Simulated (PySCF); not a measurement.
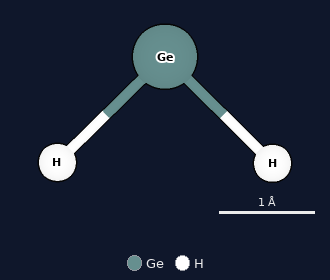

**Figure 1.** The structure as given in the input (ball-and-stick view, seen on its broad side). Sticks mark near contacts.

**Run report: GeH₂, geometry relaxation**

The run: geometry relaxation of GeH₂, SMILES [GeH2]. Method and program: BLYP/ccECP-cc-pVDZ, RKS, core potentials ccecp (PySCF 2.14.0).

The geometry comes from this level: PBE0-D4/def2-TZVP.

Input file (run.py)
```python
# [GeH2]
from pyscf import gto, dft
from pyscf.geomopt.geometric_solver import kernel as optimise

molecule = gto.M(
    atom='input.xyz',
    basis='ccecp-cc-pvdz',
    verbose=3,
    max_memory=1860,
    ecp={'Ge': 'ccecp', 'H': 'ccecp'},
    spin=0,
)

mf = dft.RKS(molecule, xc='blyp')
mf.grids.level = 4
mf.conv_tol = 1e-10
converged, mol_eq = optimise(mf, maxsteps=60, convergence_set='GAU_TIGHT')
print('converged:', converged)
print(mol_eq.tostring())

mf.reset(mol_eq)
molecule = mol_eq
mf.kernel()
if not mf.converged:
    mf = mf.newton().run(mf.mo_coeff, mf.mo_occ)
e_final = mf.e_tot
print('Final energy', e_final)
```

File input.xyz
```
3
GeH2
Ge    -0.570100     0.405100    -0.263700
H      0.783000     0.743600     0.509000
H     -0.212900    -1.148700    -0.245300
```

Run as:
```bash
OMP_NUM_THREADS=1 python run.py
```

Log
```
#|     Arguments passed to driver run_optimizer():      |#
convergence_set           GAU_TIGHT
customengine              <pyscf.geomopt.geometric_solver.PySCFEngine object>
maxiter                   60
----------------------------------------------------------
Custom engine selected.
Bonds will be generated from interatomic distances less than 1.20 times sum of covalent radii
9 internal coordinates being used (instead of 9 Cartesians)
Internal coordinate system (atoms numbered from 1):
Distance 1-2
Distance 1-3
Angle 2-1-3
Translation-X 1-3
Translation-Y 1-3
Translation-Z 1-3
Rotation-A 1-3
Rotation-B 1-3
Rotation-C 1-3
<class 'geometric.internal.Distance'> : 2
<class 'geometric.internal.Angle'> : 1
<class 'geometric.internal.TranslationX'> : 1
<class 'geometric.internal.TranslationY'> : 1
<class 'geometric.internal.TranslationZ'> : 1
<class 'geometric.internal.RotationA'> : 1
<class 'geometric.internal.RotationB'> : 1
<class 'geometric.internal.RotationC'> : 1
> ===== Optimization Info: ====
> Job type: Energy minimization
> Maximum number of optimization cycles: 60
> Initial / maximum trust radius (Angstrom): 0.100 / 0.300
> Convergence Criteria:
> Will converge when all 5 criteria are reached:
>  |Delta-E| < 1.00e-06
>  RMS-Grad  < 1.00e-05
>  Max-Grad  < 1.50e-05
>  RMS-Disp  < 4.00e-05
>  Max-Disp  < 6.00e-05
> === End Optimization Info ===

Geometry optimization cycle 1
Cartesian coordinates (Angstrom)
 Atom        New coordinates             dX        dY        dZ
  Ge  -0.570100   0.405100  -0.263700    0.000000  0.000000  0.000000
   H   0.783000   0.743600   0.509000    0.000000  0.000000  0.000000
   H  -0.212900  -1.148700  -0.245300    0.000000  0.000000  0.000000

WARN: Mole.unit (angstrom) is changed to Bohr

converged SCF energy = -4.95190863687471
--------------- RKS_Scanner gradients ---------------
         x                y                z
0 Ge     0.0061604107    -0.0043977149     0.0028472099
1 H    -0.0045671260    -0.0006437497    -0.0025518463
2 H    -0.0015932723     0.0050416322    -0.0002954130
----------------------------------------------
cycle 1: E = -4.95190863687  dE = -4.95191  norm(grad) = 0.0110103
Step    0 : Gradient = 6.357e-03/8.087e-03 (rms/max) Energy = -4.9519086369
Hessian Eigenvalues: 5.00000e-02 5.00000e-02 5.00000e-02 ... 1.33063e-01 1.33094e-01 1.60000e-01

Geometry optimization cycle 2
Cartesian coordinates (Angstrom)
 Atom        New coordinates             dX        dY        dZ
  Ge  -0.580220   0.412329  -0.268376   -0.010120  0.007229 -0.004676
   H   0.792303   0.748076   0.514557    0.009303  0.004476  0.005557
   H  -0.212083  -1.160410  -0.246179    0.000817 -0.011710 -0.000879
converged SCF energy = -4.95213793354351
--------------- RKS_Scanner gradients ---------------
         x                y                z
0 Ge     0.0005745258    -0.0004087527     0.0002656871
1 H    -0.0003631907     0.0000597811    -0.0001904695
2 H    -0.0002113170     0.0003491354    -0.0000752595
----------------------------------------------
cycle 2: E = -4.95213793354  dE = -0.000229297  norm(grad) = 0.000954842
Step    1 : Displace = 1.228e-02/1.329e-02 (rms/max) Trust = 1.000e-01 (=) Grad = 5.513e-04/7.535e-04 (rms/max) E (change) = -4.9521379335 (-2.293e-04) Quality = 1.068
Hessian Eigenvalues: 5.00000e-02 5.00000e-02 5.00000e-02 ... 1.22852e-01 1.33079e-01 1.59287e-01

Geometry optimization cycle 3
Cartesian coordinates (Angstrom)
 Atom        New coordinates             dX        dY        dZ
  Ge  -0.581714   0.413390  -0.269067   -0.001494  0.001061 -0.000690
   H   0.792828   0.747122   0.514737    0.000525 -0.000955  0.000179
   H  -0.211115  -1.160523  -0.245667    0.000968 -0.000112  0.000512
converged SCF energy = -4.9521399358531
--------------- RKS_Scanner gradients ---------------
         x                y                z
0 Ge     0.0000228229    -0.0000160832     0.0000105670
1 H    -0.0000148727     0.0000016901    -0.0000079594
2 H    -0.0000079297     0.0000145551    -0.0000026461
----------------------------------------------
cycle 3: E = -4.95213993585  dE = -2.00231e-06  norm(grad) = 3.82146e-05
Step    2 : Displace = 1.445e-03/1.959e-03 (rms/max) Trust = 1.414e-01 (+) Grad = 2.206e-05/2.985e-05 (rms/max) E (change) = -4.9521399359 (-2.002e-06) Quality = 1.039
Hessian Eigenvalues: 5.00000e-02 5.00000e-02 5.00000e-02 ... 1.18486e-01 1.33079e-01 1.58686e-01

Geometry optimization cycle 4
Cartesian coordinates (Angstrom)
 Atom        New coordinates             dX        dY        dZ
  Ge  -0.581773   0.413431  -0.269093   -0.000059  0.000041 -0.000027
   H   0.792853   0.747088   0.514748    0.000025 -0.000034  0.000012
   H  -0.211082  -1.160535  -0.245651    0.000033 -0.000012  0.000016
converged SCF energy = -4.95213993898028
--------------- RKS_Scanner gradients ---------------
         x                y                z
0 Ge     0.0000000637    -0.0000000199     0.0000000290
1 H    -0.0000000805     0.0000000483    -0.0000001163
2 H     0.0000000373     0.0000001335     0.0000000489
----------------------------------------------
cycle 4: E = -4.95213993898  dE = -3.12718e-09  norm(grad) = 2.21914e-07
Step    3 : Displace = 5.540e-05/7.717e-05 (rms/max) Trust = 2.000e-01 (+) Grad = 1.281e-07/1.494e-07 (rms/max) E (change) = -4.9521399390 (-3.127e-09) Quality = 1.010
Hessian Eigenvalues: 4.99752e-02 5.00000e-02 5.00000e-02 ... 1.17885e-01 1.33079e-01 1.59091e-01

Geometry optimization cycle 5
Cartesian coordinates (Angstrom)
 Atom        New coordinates             dX        dY        dZ
  Ge  -0.581772   0.413430  -0.269093    0.000000 -0.000001  0.000001
   H   0.792853   0.747085   0.514750    0.000000 -0.000003  0.000002
   H  -0.211083  -1.160537  -0.245652   -0.000001 -0.000002 -0.000001
converged SCF energy = -4.95213993898106
--------------- RKS_Scanner gradients ---------------
         x                y                z
0 Ge    -0.0000000259     0.0000000635    -0.0000000061
1 H    -0.0000000041     0.0000000926    -0.0000000721
2 H     0.0000000506     0.0000000058     0.0000000397
----------------------------------------------
cycle 5: E = -4.95213993898  dE = -7.78044e-13  norm(grad) = 1.50627e-07
```

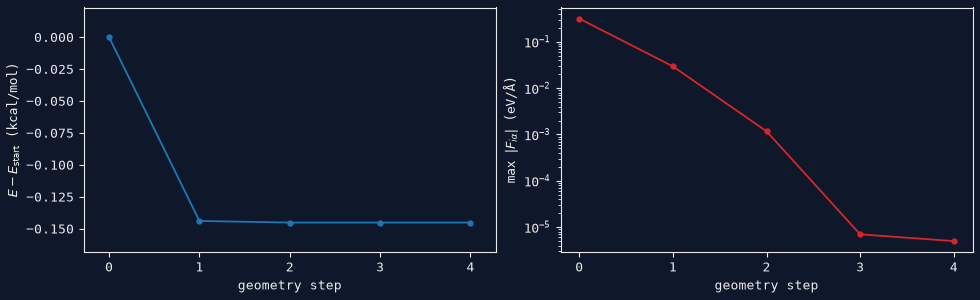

**Figure 2.** Progress of the relaxation, step by step (steps are counted from 0).

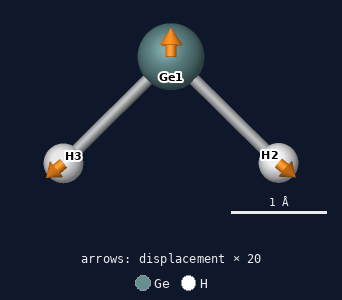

**Figure 3.** The starting structure with the displacements as orange arrows, magnified 20 times (ball-and-stick view, seen on its broad side). The two geometries are laid on each other by the best rigid fit. After 4 geometry steps the energy has fallen by 0.15 kcal/mol. The largest force component goes from 0.32 to under 0.0001 eV/Å. The largest move after the best rigid fit is that of Ge1, 0.015 Å. Largest moves by element: Ge 0.015 Å, H 0.012 Å. Distances before and after: Ge1–H2 1.595 → 1.617 Å. (Atoms are counted from 1 in the order of the input.)

```
Step    4 : Displace = 4.633e-07/5.752e-07 (rms/max) Trust = 2.828e-01 (+) Grad = 8.696e-08/1.174e-07 (rms/max) E (change) = -4.9521399390 (-7.780e-13) Quality = 1.220
Hessian Eigenvalues: 4.99752e-02 5.00000e-02 5.00000e-02 ... 1.17885e-01 1.33079e-01 1.59091e-01
Converged! =D

converged: True
Ge         -0.58177238        0.41342985       -0.26909263
H           0.79285325        0.74708537        0.51475005
H          -0.21108323       -1.16053673       -0.24565190
converged SCF energy = -4.95213993898106
Final energy -4.9521399389810625
```

Trajectory as extended XYZ (Å, eV, eV/Å), 5 frames, from step=0 to step=4
```
3
Properties=species:S:1:pos:R:3:forces:R:3 step=0 energy=-134.74830
Ge   -0.5701    0.4051   -0.2637   -0.3168   0.2261  -0.1464
H     0.7830    0.7436    0.5090    0.2349   0.0331   0.1312
H    -0.2129   -1.1487   -0.2453    0.0819  -0.2593   0.0152
3
Properties=species:S:1:pos:R:3:forces:R:3 step=1 energy=-134.75454
Ge   -0.5802    0.4123   -0.2684   -0.0295   0.0210  -0.0137
H     0.7923    0.7481    0.5146    0.0187  -0.0031   0.0098
H    -0.2121   -1.1604   -0.2462    0.0109  -0.0180   0.0039
3
Properties=species:S:1:pos:R:3:forces:R:3 step=2 energy=-134.75459
Ge   -0.5817    0.4134   -0.2691   -0.0012   0.0008  -0.0005
H     0.7928    0.7471    0.5147    0.0008  -0.0001   0.0004
H    -0.2111   -1.1605   -0.2457    0.0004  -0.0007   0.0001
3
Properties=species:S:1:pos:R:3:forces:R:3 step=3 energy=-134.75459
Ge   -0.5818    0.4134   -0.2691    0.0000   0.0000   0.0000
H     0.7929    0.7471    0.5147    0.0000   0.0000   0.0000
H    -0.2111   -1.1605   -0.2457    0.0000   0.0000   0.0000
3
Properties=species:S:1:pos:R:3:forces:R:3 step=4 energy=-134.75459
Ge   -0.5818    0.4134   -0.2691    0.0000   0.0000   0.0000
H     0.7929    0.7471    0.5148    0.0000   0.0000   0.0000
H    -0.2111   -1.1605   -0.2457    0.0000   0.0000   0.0000
```

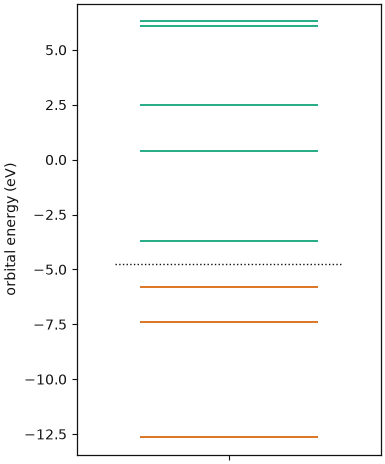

**Figure 4.** Orbital energies near the frontier; the dotted line parts filled from empty levels, and levels within 0.02 eV of each other stand side by side. Highest filled −5.78 eV, lowest empty −3.72 eV, 2.06 eV apart.

Summary

```json
{"quantity": "outcome", "value": "converged"}
{"quantity": "total energy", "value": "−4.952140 hartree"}
{"quantity": "basis functions", "value": "23"}
{"quantity": "HOMO", "value": "−5.78 eV"}
{"quantity": "LUMO", "value": "−3.72 eV"}
{"quantity": "dipole moment", "value": "0.30 D"}
{"quantity": "hardware", "value": "1 thread of Intel Xeon (Granite Rapids), 64 GiB of memory available, shared host"}
{"quantity": "wall time", "value": "7.2 s"}
{"quantity": "peak memory", "value": "0.31 GiB"}
```
